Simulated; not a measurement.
# Run report: BH2, geometry relaxation

- system: BH2, multiplicity 2
- method: PBE0/def2-SVP, UKS

Figures and captions count atoms from 1; the log counts them from 0 in places.

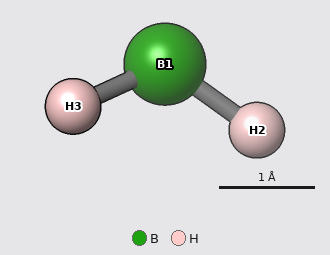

The input geometry (ball-and-stick view, seen at a tilt; atoms are numbered from 1 in the order of the input). Bond lengths as drawn: B–H 1.19 Å.

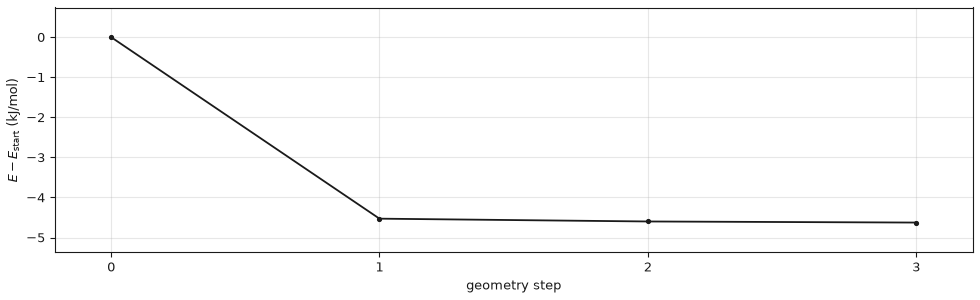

Progress of the relaxation, step by step (the first geometry is step 0 here and step 1 in the log).

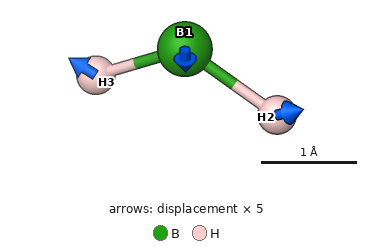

The starting structure with the displacements as blue arrows, magnified 5 times (ball-and-stick view, seen at a tilt). The two geometries are laid on each other by the best rigid fit. After 3 geometry steps the energy has fallen by 4.63 kJ/mol. Largest force component: 0.54 eV/Å at the start, 0.0072 eV/Å at the end. The largest moves after the best rigid fit, 0.070 Å, are those of H2 and H3. By element the largest moves are H 0.070 Å, B 0.063 Å. Among the contacts that change: B1–H2 1.195 → 1.205 Å. Among the angles that change: H2–B1–H3 118.3° → 129.1°. (Atoms are counted from 1 in the order of the input.)

The input and output of the run follow.

### Input file
```yaml
crystal:
  periodic: [false, false, false]
  atoms:
    - {symbol: B, position_ang: [0.007500, -1.219800, 0.268100]}
    - {symbol: H, position_ang: [-1.044400, -1.784600, 0.312800]}
    - {symbol: H, position_ang: [0.997700, -1.849300, 0.488600]}
basis:
  gaussian: {orbitals: def2-SVP}
magnetization: {spin_polarized: true, initial_magnetization: 1}
hamiltonian: {xc: {name: PBE0}}
relax: {}
```

Launch command:
```bash
dft run molecule.yaml --threads 1 --pin off --max-ram 3480MiB --events-out events.jsonl --progress --plain --runs-dir runs
```

### Log
```
The last accepted step is kept in runs//last_step.txt (removed where the run ends without a failure and the disk answers)
Functional definition: PBE0
  name "PBE0"
  parameter a = 0.25
  parameter kappa = 0.804
  parameter beta = 0.06672455060314922
  exchange = (1 - a)*pbe_x(kappa = kappa, mu = beta*pi^2/3) + a*exact_x
  correlation = pbe_c(beta = beta)
271 factors; integrals over basis functions are off by at most 4.3e-4 eV
mean field evaluation 1: about -703.4998 eV, gradient 5.7e0 eV
mean field evaluation 2: about -703.7520 eV, gradient 1.8e0 eV
mean field evaluation 4: about -703.7810 eV, gradient 9.7e-2 eV
mean field evaluation 8: about -703.7795 eV, gradient 7.7e-4 eV
mean field evaluation 16: about -703.7795 eV, gradient 1.1e-5 eV
mean field -703.77949267 eV, -25.8634193169 hartree, gradient 1.1e-5 eV, S^2 0.751212; 1 other end points of the search recorded, 0 dependent functions left out
the calculation of the forces begins
reference -703.77951316 eV, -25.8634200696 hartree; 4, 3 occupied and 20, 21 virtual orbitals, 271 factors
relax step   1: F+E_penalty+E_count = -703.77949267 eV  Δ(F+E_penalty+E_count) = +0.000e0 eV  max|allowed force component| = 5.435e-1 eV/Å  Δτ_max = 0.0000 Å  (29 SCF iters, accepted)
these checks for a lower state are left out or cut short: starts, cluster_reference, orbital_swaps, neighbouring_geometries, increment
271 factors; integrals over basis functions are off by at most 4.7e-4 eV
mean field -703.82643536 eV, -25.8651444289 hartree, gradient 5.8e-5 eV, S^2 0.751359; 0 other end points of the search recorded, 0 dependent functions left out
the calculation of the forces begins
reference -703.82645510 eV, -25.8651451541 hartree; 4, 3 occupied and 20, 21 virtual orbitals, 271 factors
relax step   2: F+E_penalty+E_count = -703.82643536 eV  Δ(F+E_penalty+E_count) = -4.694e-2 eV  max|allowed force component| = 1.510e-1 eV/Å  Δτ_max = 0.0654 Å  (23 SCF iters, accepted)
these checks for a lower state are left out or cut short: starts, cluster_reference, orbital_swaps, neighbouring_geometries, increment
271 factors; integrals over basis functions are off by at most 4.6e-4 eV
mean field -703.82716152 eV, -25.8651711148 hartree, gradient 1.3e-5 eV, S^2 0.751407; 0 other end points of the search recorded, 0 dependent functions left out
the calculation of the forces begins
reference -703.82718112 eV, -25.8651718351 hartree; 4, 3 occupied and 20, 21 virtual orbitals, 271 factors
relax step   3: F+E_penalty+E_count = -703.82716152 eV  Δ(F+E_penalty+E_count) = -7.262e-4 eV  max|allowed force component| = 7.460e-2 eV/Å  Δτ_max = 0.0122 Å  (23 SCF iters, accepted)
these checks for a lower state are left out or cut short: starts, cluster_reference, orbital_swaps, neighbouring_geometries, increment
271 factors; integrals over basis functions are off by at most 4.7e-4 eV
mean field evaluation 32: about -703.8274 eV, gradient 5.8e-5 eV
mean field -703.82744171 eV, -25.8651814113 hartree, gradient 1.7e-5 eV, S^2 0.751402; 0 other end points of the search recorded, 0 dependent functions left out
the calculation of the forces begins
reference -703.82746130 eV, -25.8651821315 hartree; 4, 3 occupied and 20, 21 virtual orbitals, 271 factors
relax step   4: F+E_penalty+E_count = -703.82744171 eV  Δ(F+E_penalty+E_count) = -2.802e-4 eV  max|allowed force component| = 7.173e-3 eV/Å  Δτ_max = 0.0030 Å  (22 SCF iters, accepted)
271 factors; integrals over basis functions are off by at most 4.7e-4 eV
mean field -703.82744171 eV, -25.8651814113 hartree, gradient 1.7e-5 eV, S^2 0.751402; 2 other end points of the search recorded, 0 dependent functions left out
the calculation of the forces begins
reference -703.82746130 eV, -25.8651821315 hartree; 4, 3 occupied and 20, 21 virtual orbitals, 271 factors
Total energy: -703.82746130 eV, -25.8651821315 hartree
Atom 0 at     0.004062    -1.281220     0.281718 Å, force    -0.000055    -0.000746     0.000164 eV/Å
Atom 1 at    -1.105218    -1.751836     0.300591 Å, force     0.007173     0.000150     0.000532 eV/Å
Atom 2 at     1.061956    -1.820644     0.487191 Å, force    -0.007118     0.000596    -0.000697 eV/Å
Dipole moment:    -0.005242    -0.103041     0.022887 e Å
```

### Trajectory as extended XYZ (Å, eV, eV/Å), 4 frames, from step=1 to step=4
```
3
Properties=species:S:1:pos:R:3:forces:R:3 step=1 energy=-703.77949
B     0.0075   -1.2198    0.2681   -0.0356  -0.3166   0.0688
H    -1.0444   -1.7846    0.3128   -0.5078   0.1806  -0.0809
H     0.9977   -1.8493    0.4886    0.5435   0.1360   0.0121
3
Properties=species:S:1:pos:R:3:forces:R:3 step=2 energy=-703.82643
B     0.0047   -1.2710    0.2795   -0.0122  -0.1510   0.0332
H    -1.1026   -1.7571    0.3020    0.0693   0.0746  -0.0114
H     1.0587   -1.8256    0.4881   -0.0571   0.0764  -0.0218
3
Properties=species:S:1:pos:R:3:forces:R:3 step=3 energy=-703.82716
B     0.0040   -1.2829    0.2821    0.0047   0.0723  -0.0160
H    -1.1023   -1.7511    0.3007   -0.0746  -0.0341   0.0018
H     1.0591   -1.8197    0.4868    0.0699  -0.0382   0.0142
3
Properties=species:S:1:pos:R:3:forces:R:3 step=4 energy=-703.82744
B     0.0041   -1.2812    0.2817   -0.0001  -0.0007   0.0002
H    -1.1052   -1.7518    0.3006    0.0072   0.0001   0.0005
H     1.0620   -1.8206    0.4872   -0.0071   0.0006  -0.0007
```

### Summary

```csv
quantity,value
outcome,converged
total energy,−25.865182 hartree
basis functions,24
largest force,0.007 eV/Å
⟨S²⟩,0.751
SCF solution under orbital rotations,stable
dipole moment,0.51 D
hardware,"1 thread of Arm Neoverse V2, 24 GiB of memory available, shared host"
wall time,1.4 s
peak memory,0.084 GiB
```
